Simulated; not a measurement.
# 84SiO₂–16BaO (mol %) glass: distribution of bond angles

An 84SiO₂–16BaO (mol %) glass at 2.74 g/cm³. 71 atoms were held at 4000 K as a melt, then quenched to 300 K at 200 K/ps, with the pair potential of Pedone and co-workers (2006), and the energy was minimised.

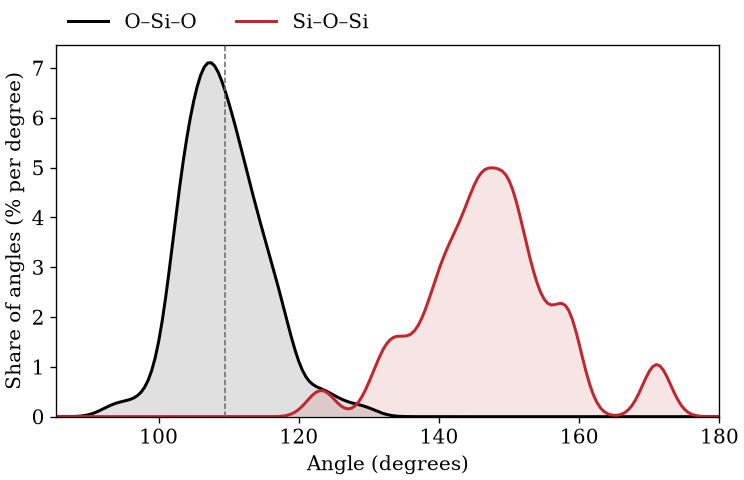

The O–Si–O angles average 109.3° with a standard deviation of 5.8°; every Si atom has four neighbours, and a regular tetrahedron has 109.5° (dashed). The Si–O–Si angles average 147.2° with a standard deviation of 9.7°. The order is thus within the units; the joints between them vary far more. The curves are smoothed by 2°.

Unless a measurement is named, the values are calculated.

Run time: 9 s on 4 threads of Arm Neoverse V1, shared host (SCF, LDA, Ba4Si21O46, 71 atoms, k-mesh 1×1×1, cutoff 420 eV).
